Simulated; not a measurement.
# B2Se: one candidate structure, part 3 of 4

Where does B2Se go from the start given, 2H molybdenite type (P6_3/mmc, No. 194)?

DFT PBE, scalar-relativistic, plane waves, PAW. The steps go on from the part before.

### Step 4. Full relaxation (candidate A)

The input, input.yaml:

```yaml
crystal:
  lattice:
    - [2.9706258376, 0.0, 0.0]
    - [-1.4853129188, 2.5726374405, 0.0]
    - [0.0, 0.0, 9.3177461286]
  atoms:
    - { symbol: B, position: [0.3333333333, 0.6666666667, 0.4788592765] }
    - { symbol: B, position: [0.6666666667, 0.3333333333, 0.9788592765] }
    - { symbol: B, position: [0.3333333333, 0.6666666667, 0.0211407235] }
    - { symbol: B, position: [0.6666666667, 0.3333333333, 0.5211407235] }
    - { symbol: Se, position: [0.3333333333, 0.6666666667, 0.25] }
    - { symbol: Se, position: [0.6666666667, 0.3333333333, 0.75] }
basis:
  ecutwfc: 420
kpoints:
  mp_grid: { grid: [12, 12, 4] }
hamiltonian:
  xc: pbe
scf:
  occupations: { method: gaussian, width: 0.1 }
output:
  forces: true
  stress: true
  eigenvalues: true
  write_density: true
  write_potential: true
  elf: true
  volumetric_format: npy
relax:
  adjacent_minimum: "off"
  f_tol: 0.01
  max_steps: 80
  cell: { stress_tol: 0.05 }
```

The run is started by

```bash
> dft run input.yaml --threads 1 --pin off --max-ram 2560MiB --backend cpu --events-out ev --progress --plain --runs-dir out
```

The program printed:

```text
Warning: RAYON_NUM_THREADS=1 ignored (pool sized by the plan → 1); use --threads N
Engine: dft, aarch64-unknown-linux-gnu
Pseudopotentials: kind: paw
Pseudopotential: B, paw, valence charge 3, recommended cutoff 420 eV (normal), B.paw
Pseudopotential: Se, paw, valence charge 16, recommended cutoff 420 eV (normal), Se.paw
Functional definition: PBE
  parameter kappa = 0.804
  parameter beta = 0.06672455060314922
  exchange = pbe_x(kappa = kappa, mu = beta*pi^2/3)
  correlation = pbe_c(beta = beta)
Crystal: 6 atoms, lattice volume = 71.209 Å³
Basis set: ecut = 420 eV, 1375 PW (Γ), exchange–correlation on 40×40×128 points (8 copies of the dense FFT grid, shifted against one another)
Bands: 28, of which v1, the nominal top of the filled ones, is band 22 counted from 1 (21 counted from 0)
Symmetry: 24 space group operations
Space group: P63/mmc (ITA 194), of the structure as read, at distance tolerance 4.1e-5 Å
k-points: 57 of 576
Non-local potential: B, projectors of the file, l = 0: 2, l = 1: 2, l = 2: 1
Non-local potential: Se, projectors of the file, l = 0: 2, l = 1: 2, l = 2: 3, l = 3: 1
PAW form: soft (Blöchl's): semilocal exchange-correlation on the pseudo side does not see the compensation charge
PAW one-centre angular grid: B, 110 points (default); XC on 64 Gauss nodes
PAW one-centre angular grid: Se, 590 points (default); XC on 64 Gauss nodes
Initial density: superposition of atomic densities (neutral atoms: chi_scale 0, normalization atom), corrected by the library's trained network
Initial wavefunctions: pseudopotential atomic-orbital guess
Functional: x = pbe(κ = 0.804, μ = 0.2195149727645171), c = pbe(β = 0.06672455060314922)
SCF iter   1: F=—  HF=-11558.410947 eV  |F-HF|=—  |Δ(HF+E_count)|=         —  Δρ=1.11e-2  dr2=1.54e-1  ethr=1.77e-3  ⟨swp⟩=5.4  Hψ=6825  notcnv=0
preconditioner: auto → Kerker (q_TF=auto, 2.518 Å⁻¹)  [metal: Δε(μ)=0.055 eV  Ē_g=9.879 eV  σ=0.100 eV  W_gap=0.30  n_scr=12 (ndim 8)  ℏωp=21.6 eV  f_vac=0.000  D(μ)=1.88/eV (n_scr^D=6)]
SCF iter   2: F=—  HF=-11558.392985 eV  |F-HF|=—  |Δ(HF+E_count)|=   1.80e-2  Δρ=6.64e-3  dr2=5.83e-2  ethr=3.49e-4  ⟨swp⟩=1.0  Hψ=2052  notcnv=0
SCF iter   3: F=—  HF=-11558.381567 eV  |F-HF|=—  |Δ(HF+E_count)|=   1.14e-2  Δρ=7.58e-4  dr2=5.21e-4  ethr=1.33e-4  ⟨swp⟩=2.0  Hψ=1845  notcnv=0  defer=1
SCF iter   4: F=—  HF=-11558.381382 eV  |F-HF|=—  |Δ(HF+E_count)|=   1.84e-4  Δρ=4.99e-4  dr2=1.06e-4  ethr=1.18e-6  ⟨swp⟩=2.0  Hψ=2741  notcnv=0  defer=1
SCF iter   5: F=—  HF=-11558.381403 eV  |F-HF|=—  |Δ(HF+E_count)|=   2.09e-5  Δρ=9.16e-5  dr2=1.00e-5  ethr=2.42e-7  ⟨swp⟩=1.0  Hψ=1526  notcnv=0  defer=1
SCF iter   6: F=—  HF=-11558.381387 eV  |F-HF|=—  |Δ(HF+E_count)|=   1.66e-5  Δρ=2.17e-5  dr2=3.20e-7  ethr=2.28e-8  ⟨swp⟩=2.4  Hψ=2188  notcnv=0  defer=3
SCF iter   7: F=-11558.381387 eV  HF=-11558.381387 eV  |F-HF|=3.02e-9  |Δ(HF+E_count)|=   1.86e-7  Δρ=3.65e-6  dr2=8.57e-9  ethr=2.27e-10  ⟨swp⟩=10.7  Hψ=10005  notcnv=0
SCF 1 converged in 7 iterations: F = -11558.381387 eV  dr2 = 8.57e-9
relax step   1: F+E_penalty+E_count = -11558.38138684 eV  Δ(F+E_penalty+E_count) = +0.000e0 eV  max|allowed force component| = 1.095e-1 eV/Å  Δτ_max = 0.0000 Å  P = +0.220 GPa  Ω = 71.209 Å³  (7 SCF iters, dr2 threshold 1.00e-7 eV, accepted)
Crystal: 6 atoms, lattice volume = 71.400 Å³
Initial density: handed on by an earlier stage of this run
Initial wavefunctions: those handed on with the density
iter 1 solved again at ethr=4.93e-6 eV; its pass at ethr=3.10e-3 eV (dr2=2.17e-3 eV) is discarded
SCF iter   1: F=—  HF=-11558.387730 eV  |F-HF|=—  |Δ(HF+E_count)|=         —  Δρ=1.28e-3  dr2=2.36e-3  ethr=4.93e-6  ⟨swp⟩=2.0  Hψ=8018  notcnv=0
preconditioner: auto → Kerker (q_TF=auto, 2.517 Å⁻¹)  [metal: Δε(μ)=0.025 eV  Ē_g=9.869 eV  σ=0.100 eV  W_gap=0.14  n_scr=12 (ndim 8)  ℏωp=21.5 eV  f_vac=0.000  D(μ)=2.74/eV (n_scr^D=24)]
SCF iter   2: F=—  HF=-11558.387585 eV  |F-HF|=—  |Δ(HF+E_count)|=   1.45e-4  Δρ=7.71e-4  dr2=8.98e-4  ethr=4.93e-6  ⟨swp⟩=1.0  Hψ=1596  notcnv=0
SCF iter   3: F=—  HF=-11558.387489 eV  |F-HF|=—  |Δ(HF+E_count)|=   9.54e-5  Δρ=1.12e-4  dr2=1.72e-5  ethr=2.04e-6  ⟨swp⟩=1.0  Hψ=1596  notcnv=0
SCF iter   4: F=—  HF=-11558.387466 eV  |F-HF|=—  |Δ(HF+E_count)|=   2.33e-5  Δρ=7.28e-5  dr2=3.02e-6  ethr=3.91e-8  ⟨swp⟩=2.0  Hψ=2739  notcnv=0
iter 5 did not close the SCF: its close was put off for the readings that it lacked (scf_convergence_deferred on its scf_iter line)
SCF iter   5: F=-11558.387466 eV  HF=-11558.387466 eV  |F-HF|=7.49e-8  |Δ(HF+E_count)|=   3.65e-7  Δρ=1.73e-5  dr2=2.34e-7  ethr=6.86e-9  ⟨swp⟩=2.2  Hψ=2825  notcnv=0
SCF iter   6: F=-11558.387466 eV  HF=-11558.387466 eV  |F-HF|=2.12e-9  |Δ(HF+E_count)|=   1.69e-8  Δρ=3.82e-6  dr2=1.21e-8  ethr=5.31e-10  ⟨swp⟩=6.4  Hψ=9915  notcnv=0
SCF 2 converged in 6 iterations: F = -11558.387466 eV  dr2 = 1.21e-8
relax step   2: F+E_penalty+E_count = -11558.38746631 eV  Δ(F+E_penalty+E_count) = -6.079e-3 eV  max|allowed force component| = 2.975e-2 eV/Å  Δτ_max = 0.0125 Å  P = +0.154 GPa  Ω = 71.400 Å³  energy of the carried Pulay correction = -1.686e-4 eV  (6 SCF iters, dr2 threshold 6.00e-7 eV, accepted)
Crystal: 6 atoms, lattice volume = 71.534 Å³
iter 1 solved again at ethr=1.74e-6 eV; its pass at ethr=3.10e-3 eV (dr2=7.65e-4 eV) is discarded
SCF iter   1: F=—  HF=-11558.387743 eV  |F-HF|=—  |Δ(HF+E_count)|=         —  Δρ=6.06e-4  dr2=7.74e-4  ethr=1.74e-6  ⟨swp⟩=1.2  Hψ=6494  notcnv=0
preconditioner: auto → Kerker (q_TF=auto, 2.516 Å⁻¹)  [metal: Δε(μ)=0.042 eV  Ē_g=9.863 eV  σ=0.100 eV  W_gap=0.23  n_scr=12 (ndim 8)  ℏωp=21.5 eV  f_vac=0.000  D(μ)=2.62/eV (n_scr^D=24)]
SCF iter   2: F=—  HF=-11558.387663 eV  |F-HF|=—  |Δ(HF+E_count)|=   7.99e-5  Δρ=3.53e-4  dr2=2.84e-4  ethr=1.74e-6  ⟨swp⟩=1.0  Hψ=1596  notcnv=0
SCF iter   3: F=—  HF=-11558.387614 eV  |F-HF|=—  |Δ(HF+E_count)|=   4.86e-5  Δρ=5.22e-5  dr2=2.53e-6  ethr=6.46e-7  ⟨swp⟩=1.0  Hψ=1597  notcnv=0
SCF iter   4: F=—  HF=-11558.387599 eV  |F-HF|=—  |Δ(HF+E_count)|=   1.52e-5  Δρ=1.76e-5  dr2=1.33e-7  ethr=5.75e-9  ⟨swp⟩=2.3  Hψ=2520  notcnv=0
iter 5 did not close the SCF: its close was put off for the readings that it lacked (scf_convergence_deferred on its scf_iter line)
SCF iter   5: F=-11558.387599 eV  HF=-11558.387599 eV  |F-HF|=6.09e-9  |Δ(HF+E_count)|=   1.40e-8  Δρ=4.25e-6  dr2=1.07e-8  ethr=3.01e-10  ⟨swp⟩=2.0  Hψ=2789  notcnv=0
SCF iter   6: F=-11558.387599 eV  HF=-11558.387599 eV  |F-HF|=7.35e-10  |Δ(HF+E_count)|=  4.31e-10  Δρ=1.42e-6  dr2=1.22e-9  ethr=2.44e-11  ⟨swp⟩=5.0  Hψ=8949  notcnv=0
SCF 3 converged in 6 iterations: F = -11558.387599 eV  dr2 = 1.22e-9
relax step   3: F+E_penalty+E_count = -11558.38759917 eV  Δ(F+E_penalty+E_count) = -1.329e-4 eV  max|allowed force component| = 2.070e-2 eV/Å  Δτ_max = 0.0003 Å  P = -0.090 GPa  Ω = 71.534 Å³  energy of the carried Pulay correction = -2.871e-4 eV  (6 SCF iters, dr2 threshold 2.69e-7 eV, accepted)
Crystal: 6 atoms, lattice volume = 71.436 Å³
iter 1 solved again at ethr=8.14e-7 eV; its pass at ethr=3.10e-3 eV (dr2=3.58e-4 eV) is discarded
SCF iter   1: F=—  HF=-11558.387946 eV  |F-HF|=—  |Δ(HF+E_count)|=         —  Δρ=5.02e-4  dr2=3.79e-4  ethr=8.14e-7  ⟨swp⟩=2.4  Hψ=7584  notcnv=0
preconditioner: auto → Kerker (q_TF=auto, 2.517 Å⁻¹)  [metal: Δε(μ)=0.063 eV  Ē_g=9.879 eV  σ=0.100 eV  W_gap=0.34  n_scr=12 (ndim 8)  ℏωp=21.5 eV  f_vac=0.000  D(μ)=2.61/eV (n_scr^D=24)]
SCF iter   2: F=—  HF=-11558.387897 eV  |F-HF|=—  |Δ(HF+E_count)|=   4.87e-5  Δρ=3.02e-4  dr2=1.41e-4  ethr=8.14e-7  ⟨swp⟩=1.0  Hψ=1596  notcnv=0
SCF iter   3: F=—  HF=-11558.387846 eV  |F-HF|=—  |Δ(HF+E_count)|=   5.14e-5  Δρ=4.40e-5  dr2=1.59e-6  ethr=3.19e-7  ⟨swp⟩=1.8  Hψ=1981  notcnv=0
SCF iter   4: F=—  HF=-11558.387846 eV  |F-HF|=—  |Δ(HF+E_count)|=   7.29e-9  Δρ=1.70e-5  dr2=1.56e-7  ethr=3.62e-9  ⟨swp⟩=2.1  Hψ=2747  notcnv=0
iter 5 did not close the SCF: its close was put off for the readings that it lacked (scf_convergence_deferred on its scf_iter line)
SCF iter   5: F=-11558.387846 eV  HF=-11558.387846 eV  |F-HF|=2.47e-9  |Δ(HF+E_count)|=   1.24e-7  Δρ=5.04e-6  dr2=1.33e-8  ethr=3.54e-10  ⟨swp⟩=2.0  Hψ=2821  notcnv=0
SCF iter   6: F=-11558.387846 eV  HF=-11558.387846 eV  |F-HF|=3.53e-10  |Δ(HF+E_count)|=   4.56e-9  Δρ=1.17e-6  dr2=8.87e-10  ethr=3.01e-11  ⟨swp⟩=5.3  Hψ=9000  notcnv=0
SCF 4 converged in 6 iterations: F = -11558.387846 eV  dr2 = 8.87e-10
relax step   4: F+E_penalty+E_count = -11558.38784564 eV  Δ(F+E_penalty+E_count) = -2.465e-4 eV  max|allowed force component| = 1.973e-3 eV/Å  Δτ_max = 0.0017 Å  P = +0.055 GPa  Ω = 71.436 Å³  energy of the carried Pulay correction = -2.002e-4 eV  (6 SCF iters, dr2 threshold 2.14e-7 eV, accepted)
Crystal: 6 atoms, lattice volume = 71.466 Å³
iter 1 solved again at ethr=1.81e-7 eV; its pass at ethr=3.10e-3 eV (dr2=7.98e-5 eV) is discarded
SCF iter   1: F=—  HF=-11558.387873 eV  |F-HF|=—  |Δ(HF+E_count)|=         —  Δρ=1.92e-4  dr2=8.04e-5  ethr=1.81e-7  ⟨swp⟩=2.3  Hψ=7230  notcnv=0
preconditioner: auto → Kerker (q_TF=auto, 2.516 Å⁻¹)  [metal: Δε(μ)=0.063 eV  Ē_g=9.875 eV  σ=0.100 eV  W_gap=0.34  n_scr=12 (ndim 8)  ℏωp=21.5 eV  f_vac=0.000  D(μ)=2.60/eV (n_scr^D=24)]
SCF iter   2: F=—  HF=-11558.387848 eV  |F-HF|=—  |Δ(HF+E_count)|=   2.49e-5  Δρ=1.13e-4  dr2=2.99e-5  ethr=1.81e-7  ⟨swp⟩=1.0  Hψ=1596  notcnv=0
SCF iter   3: F=—  HF=-11558.387843 eV  |F-HF|=—  |Δ(HF+E_count)|=   5.39e-6  Δρ=1.91e-5  dr2=3.35e-7  ethr=6.81e-8  ⟨swp⟩=1.0  Hψ=1596  notcnv=0
iter 4 did not close the SCF: its close was put off for the readings that it lacked (scf_convergence_deferred on its scf_iter line)
SCF iter   4: F=-11558.387843 eV  HF=-11558.387843 eV  |F-HF|=2.00e-8  |Δ(HF+E_count)|=   6.67e-8  Δρ=1.02e-5  dr2=4.83e-8  ethr=7.62e-10  ⟨swp⟩=2.0  Hψ=2786  notcnv=0
iter 5 did not close the SCF: its close was put off for the readings that it lacked (scf_convergence_deferred on its scf_iter line)
SCF iter   5: F=-11558.387843 eV  HF=-11558.387843 eV  |F-HF|=5.84e-10  |Δ(HF+E_count)|=   7.08e-9  Δρ=1.91e-6  dr2=1.96e-9  ethr=1.10e-10  ⟨swp⟩=2.1  Hψ=2596  notcnv=0
SCF iter   6: F=-11558.387843 eV  HF=-11558.387843 eV  |F-HF|=8.00e-11  |Δ(HF+E_count)|=  9.50e-10  Δρ=5.39e-7  dr2=1.78e-10  ethr=4.44e-12  ⟨swp⟩=4.7  Hψ=8123  notcnv=0
SCF 5 converged in 6 iterations: F = -11558.387843 eV  dr2 = 1.78e-10
relax step   5: F+E_penalty+E_count = -11558.38784261 eV  Δ(F+E_penalty+E_count) = +3.028e-6 eV  max|allowed force component| = 3.252e-4 eV/Å  Δτ_max = 0.0002 Å  P = -0.003 GPa  Ω = 71.466 Å³  energy of the carried Pulay correction = -2.269e-4 eV  (6 SCF iters, dr2 threshold 5.45e-8 eV, accepted)
Initial wavefunctions: pseudopotential atomic-orbital guess (no wavefunctions were taken with the density)
iter 1 solved again at ethr=2.74e-8 eV; its pass at ethr=3.10e-3 eV (dr2=1.20e-5 eV) is discarded
SCF iter   1: F=—  HF=-11558.387704 eV  |F-HF|=—  |Δ(HF+E_count)|=         —  Δρ=3.09e-4  dr2=1.46e-6  ethr=2.74e-8  ⟨swp⟩=3.1  Hψ=10999  notcnv=0
preconditioner: auto → Kerker (q_TF=auto, 2.516 Å⁻¹)  [metal: Δε(μ)=0.061 eV  Ē_g=9.875 eV  σ=0.100 eV  W_gap=0.33  n_scr=12 (ndim 8)  ℏωp=21.5 eV  f_vac=0.000  D(μ)=2.61/eV (n_scr^D=24)]
SCF iter   2: F=—  HF=-11558.388044 eV  |F-HF|=—  |Δ(HF+E_count)|=   3.40e-4  Δρ=1.57e-4  dr2=3.75e-7  ethr=3.32e-9  ⟨swp⟩=1.0  Hψ=1597  notcnv=0
SCF iter   3: F=—  HF=-11558.388165 eV  |F-HF|=—  |Δ(HF+E_count)|=   1.21e-4  Δρ=9.72e-7  dr2=1.59e-10  ethr=8.52e-10  ⟨swp⟩=1.0  Hψ=1597  notcnv=0
iter 4 did not close the SCF: its close was put off for the readings that it lacked (scf_convergence_deferred on its scf_iter line)
SCF iter   4: F=-11558.388165 eV  HF=-11558.388165 eV  |F-HF|=7.82e-11  |Δ(HF+E_count)|=  9.95e-10  Δρ=3.09e-7  dr2=1.36e-11  ethr=1.00e-12  ⟨swp⟩=2.7  Hψ=2802  notcnv=0
iter 5 did not close the SCF: its close was put off for the readings that it lacked (scf_convergence_deferred on its scf_iter line)
SCF iter   5: F=-11558.388165 eV  HF=-11558.388165 eV  |F-HF|=3.64e-12  |Δ(HF+E_count)|=  7.82e-11  Δρ=7.82e-8  dr2=2.62e-12  ethr=1.00e-12  ⟨swp⟩=1.0  Hψ=1596  notcnv=0
iter 6 did not close the SCF: its close was put off for the readings that it lacked (scf_convergence_deferred on its scf_iter line)
SCF iter   6: F=-11558.388165 eV  HF=-11558.388165 eV  |F-HF|=3.64e-12  |Δ(HF+E_count)|=    0.00e0  Δρ=1.56e-8  dr2=1.65e-13  ethr=1.00e-12  ⟨swp⟩=1.0  Hψ=1596  notcnv=0
iter 7 did not close the SCF: its close was put off for the readings that it lacked (scf_convergence_deferred on its scf_iter line)
SCF iter   7: F=-11558.388165 eV  HF=-11558.388165 eV  |F-HF|=1.82e-12  |Δ(HF+E_count)|=    0.00e0  Δρ=3.67e-9  dr2=4.34e-15  ethr=1.00e-12  ⟨swp⟩=1.0  Hψ=1596  notcnv=0
SCF iter   8: F=-11558.388165 eV  HF=-11558.388165 eV  |F-HF|=0.00e0  |Δ(HF+E_count)|=  3.64e-12  Δρ=6.78e-10  dr2=2.30e-16  ethr=1.00e-12  ⟨swp⟩=2.3  Hψ=4818  notcnv=0
SCF 6 converged in 8 iterations: F = -11558.388165 eV  dr2 = 2.30e-16
relax step   6: F+E_penalty+E_count = -11558.38816496 eV  Δ(F+E_penalty+E_count) = -3.224e-4 eV  max|allowed force component| = 4.108e-4 eV/Å  Δτ_max = 0.0000 Å  P = +0.002 GPa  Ω = 71.466 Å³  stress off target by 2.75e-2 GPa  SCF on the basis re-selected at this cell (its energy is not comparable with the rows above)  (8 SCF iters)
basis re-selected at this cell: Δ(F+E_penalty+E_count) = -3.224e-4 eV, ΔP = +0.005 GPa vs the last step (what re-selecting the basis moved, of the pressure what is left beyond the Pulay correction that the steps carried, after the strain that the cell walked since its last selection, with what the two solves' SCF thresholds leave and, on support functions, any second-order correction that the steps lacked; it is no measure of the basis error at this ecutwfc). This SCF's stress stands 2.75e-2 GPa from its target on what of the cell is left free (relax.cell.stress_tol is 5.00e-2 GPa) and its largest allowed force component is 4.11e-4 eV/Å (relax.f_tol is 1.00e-2 eV/Å): within both
SCF converged after 8 iterations
Free energy (F): -11558.388165 eV
Harris-Foulkes:  -11558.388165 eV  (|F-HF|=0.00e0)
Internal energy: -11558.375112 eV  (E = F + TS)
E sigma→0 (E₀):  -11558.381638 eV
Entropy (-TS):   -0.013053 eV (-2.176 meV/atom)
Fermi energy:    9.757080 eV
--- Per-component energies (eV) ---
  E_band       = -683.453958
  E_kinetic    = 419.438675
  E_local      = -4896.035074  (includes V_loc(G=0)·N_el)
  E_nonlocal   = -1138.246988
  E_hartree    = 2426.235821
  E_xc         = -333.304391
  E_vxc        = -344.345743  (∫ρ·V_xc dr)
  E_paw        = -4138.982546  (= ΣΔE_a)
  E_vpaw       = 423.264718  (= ΣTr[D̂ρ^β])
  E_aug_tail   = -0.001189  (compensation charges beyond the density's cutoff)
  E_ewald      = -3897.479421
  E_smearing   = -0.013053  (= −TS)
  E_closure    = 0.000000  (closes the sum)
  Σ components = -11558.388165   (vs F -11558.388165, Δ=0.00e0)
--- Forces (eV/Å), atoms counted from 1 ---
  atom   1  B     -0.00000000     0.00000000     0.00041078
  atom   2  B      0.00000000    -0.00000000     0.00041078
  atom   3  B      0.00000000     0.00000000    -0.00041078
  atom   4  B     -0.00000000    -0.00000000    -0.00041078
  atom   5  Se     0.00000000    -0.00000000     0.00000000
  atom   6  Se    -0.00000000     0.00000000    -0.00000000
  max |Σ_I F_I| component: 3.01e-17 eV/Å
--- Stress (GPa, compression-positive) ---
        0.017409       0.000000      -0.000000
       -0.000000       0.017409       0.000000
       -0.000000       0.000000      -0.027463
  P = ⅓ Tr σ = 0.0025 GPa (0.025 kbar)
--- Band table (eV; the first three rows and the last of 57) ---
  k-point 0: bands = ["-38.7985", "-38.7985", "-38.7985", "-38.7985", "-38.7593", "-38.7593", "-38.7527", "-38.7527", "-38.7527", "-38.7527", "-6.3334", "-5.9540", "-1.9582", "0.7254", "2.0247", "8.1698", "9.1328", "10.4647", "10.4647", "11.2758", "11.2758", "12.0917", "12.0917", "13.5269", "13.5269", "16.2183", "16.6367", "17.8594"]
  k-point 1: bands = ["-38.7985", "-38.7985", "-38.7985", "-38.7985", "-38.7593", "-38.7593", "-38.7527", "-38.7527", "-38.7527", "-38.7527", "-6.2858", "-6.0195", "-1.7136", "-0.0716", "3.0466", "6.5588", "10.5374", "10.5374", "10.8440", "11.0574", "11.0574", "12.3883", "12.3883", "13.3461", "13.3461", "14.9204", "17.2611", "17.8017"]
  k-point 2: bands = ["-38.7985", "-38.7985", "-38.7985", "-38.7985", "-38.7593", "-38.7593", "-38.7527", "-38.7527", "-38.7527", "-38.7527", "-6.1614", "-6.1614", "-1.0409", "-1.0409", "4.7027", "4.7027", "10.7474", "10.7474", "10.7474", "10.7474", "12.9025", "12.9025", "12.9025", "12.9025", "12.9623", "12.9623", "17.6242", "17.6242"]
  k-point 56: bands = ["-38.7914", "-38.7914", "-38.7914", "-38.7914", "-38.7561", "-38.7561", "-38.7561", "-38.7561", "-38.7517", "-38.7517", "-2.9912", "-2.9912", "2.5628", "2.5628", "4.3399", "4.3399", "4.5728", "4.5728", "4.9174", "4.9174", "6.9398", "6.9398", "8.4976", "8.4976", "12.6194", "12.6194", "17.1356", "17.1356"]
--- Relaxed structure (5 steps of the walk, 5 accepted, 1 SCFs on fresh bases) ---
  F+E_penalty+E_count = -11558.38816496 eV   max|allowed force component| = 4.108e-4 eV/Å   (the final SCF, on the basis selected at the relaxed cell)
  cell:  # Å, volume = 71.4661 Å³
    - [2.9890879127402523, 4.831077594272286e-34, 1.3963290531969539e-19]
    - [-1.4945439563701262, 2.588626066578035, -6.981645265984657e-20]
    - [4.37976384134229e-19, 4.040877311102423e-33, 9.236167836159954]
  atoms:
    - { symbol: B, position: [0.33333333333333326, 0.6666666666666665, 0.479966558615394] }
    - { symbol: B, position: [0.6666666666666666, 0.33333333333333326, 0.9799665586153937] }
    - { symbol: B, position: [0.33333333333333326, 0.6666666666666665, 0.020033441384606] }
    - { symbol: B, position: [0.6666666666666666, 0.33333333333333326, 0.5200334413846058] }
    - { symbol: Se, position: [0.33333333333333326, 0.6666666666666665, 0.24999999999999997] }
    - { symbol: Se, position: [0.6666666666666666, 0.33333333333333326, 0.7499999999999999] }
```

It took 36 s on 1 thread of Arm Neoverse V2, shared host; peak memory 0.39 GiB.

Relaxation path:

```
step  E - E(step 1) (eV/cell)  largest force component (eV/Å)  pressure (GPa)  volume (Å³)
   1                   0.0000                          0.1095            0.22        71.21
   2                  -0.0061                          0.0298            0.15        71.40
   3                  -0.0062                          0.0207           -0.09        71.53
   4                  -0.0065                          0.0020            0.05        71.44
   5                  -0.0065                          0.0003            0.00        71.47
   6                  -0.0068                          0.0004            0.00        71.47
```

Step 1 is the start. Step 6 repeats the geometry before it on a plane-wave basis chosen anew for that cell, so its energy need not be comparable with the rows above.

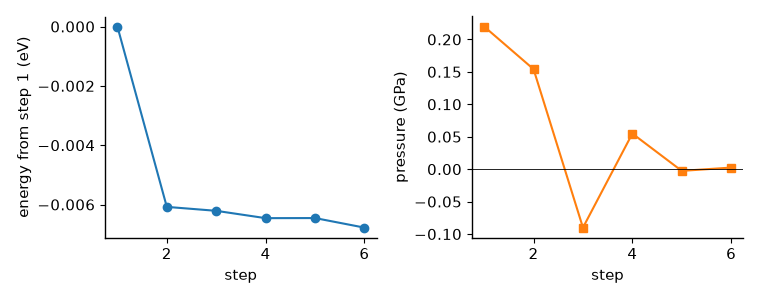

Energy and pressure along the relaxation.

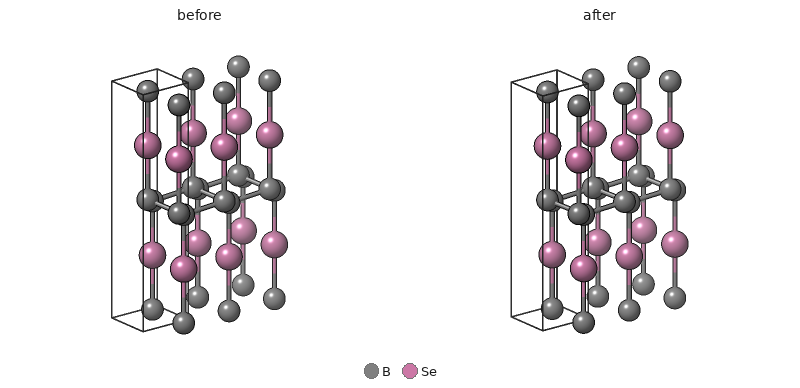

The structure before (left) and after (right) the relaxation, drawn at the same scale.

|  | before | after | change |
| --- | --- | --- | --- |
| a (Å) | 2.971 | 2.989 | +0.6 % |
| b (Å) | 2.971 | 2.989 | +0.6 % |
| c (Å) | 9.318 | 9.236 | -0.9 % |
| volume (Å³/atom) | 11.87 | 11.91 | +0.4 % |
| shortest distance (Å) | 1.760 | 1.765 | +0.3 % |
| space group (0.01 Å) | P6_3/mmc | P6_3/mmc | same |

The run keeps the 24 symmetry operations of the start, so it could not have lowered the symmetry.

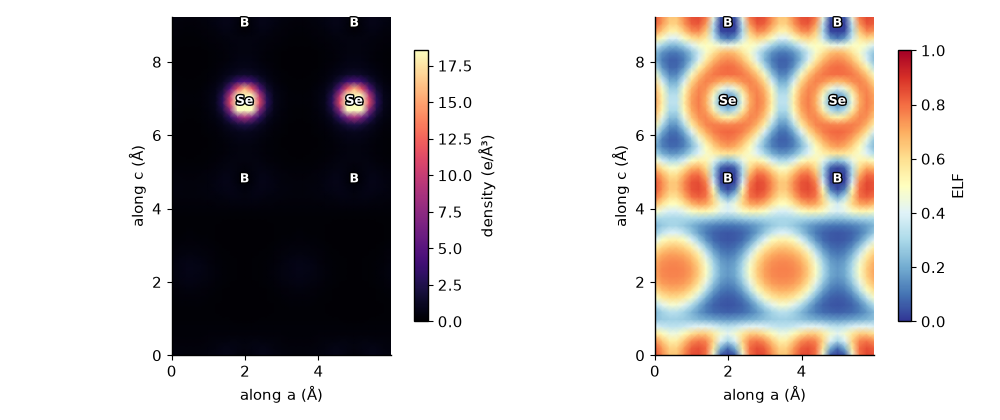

Density (left) and ELF (right) in a lattice plane of the grid's cell (edges 2.99 and 9.24 Å, at 0.333 of the third edge), which holds B and Se. Only atoms in the plane are labelled; the density scale stops at 18.55 e/Å³. Both are smooth fields of the valence electrons: close to the nuclei they are not physical.

Outside the cores ELF peaks at 0.95 on the B–B line, 0.9 Å from B; 0.81 in the shell around Se, 0.8 Å from Se; 0.80 on the Se–B line, 0.9 Å from Se.

(Continued in part 4 of 4.)
